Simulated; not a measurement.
# Short-range order in amorphous Ga₂O₃

Amorphous Ga₂O₃ at 4.85 g/cm³. 80 atoms were held at 3000 K for 0.7 ps with the machine-learned potential MACE-MP-0b2 and cooled to 300 K within 2.7 ps, which gives the atoms little time to settle. After that cell and atoms were relaxed with PBE. g(r) compares the number of pairs at each distance with that of a uniform spread of atoms, here smoothed by 0.09 Å.

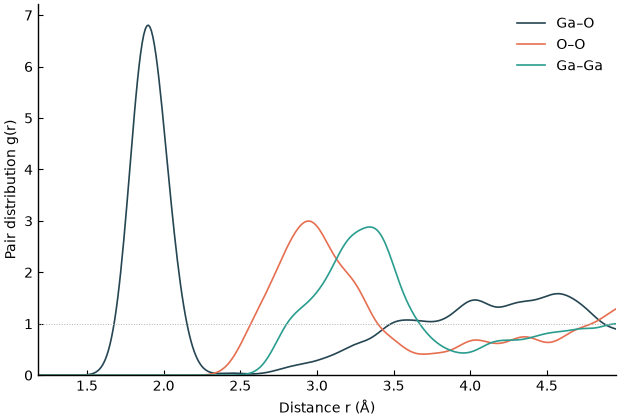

The Ga–O bonds average 1.93 Å, with a spread of 0.08 Å. Any cutoff between 2.14 and 2.44 Å counts the same neighbours: 4.44 for each Ga atom on average. The curves end at 5.0 Å, half the width of the periodic box.

Unless a measurement is named, the values are calculated.

The run (cell relaxation, PBE, Ga2O3, 80 atoms, k-mesh 1×1×1, cutoff 420 eV) took 4.5 min on 4 threads of Arm Neoverse N1, shared host.
